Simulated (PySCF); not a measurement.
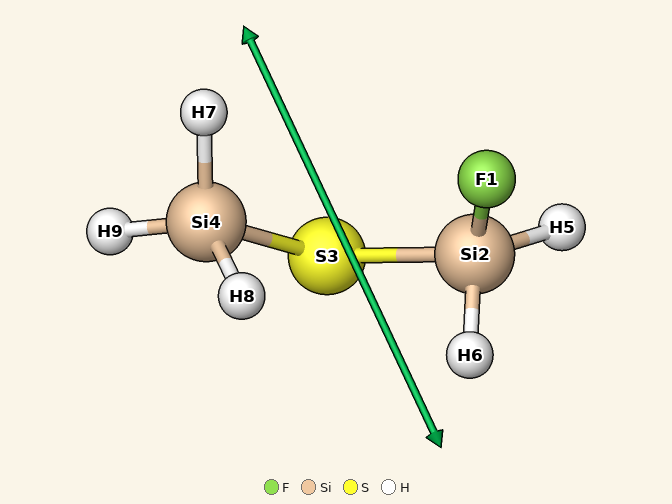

The double arrow shows the direction of the transition dipole to excited singlet state 2 (its length means nothing). Geometry: a frame of a GFN2-xTB molecular-dynamics simulation, not a minimum. Method: TDDFT PBE0/def2-SVPD, vertical, gas phase, core orbitals frozen in the response (PySCF 2.14.0).

> Give its energy, strength and character.

5.78 eV (215 nm), oscillator strength 0.017, mainly HOMO → LUMO+1 (weight 0.98); transition dipole 0.89 D.

Time and hardware: the TDDFT PBE0/def2-SVPD run behind this (9 atoms in its input) took 7.2 s (wall time) on one thread of Arm Neoverse V2, with a peak memory of 0.63 GiB. The host was shared with other jobs.
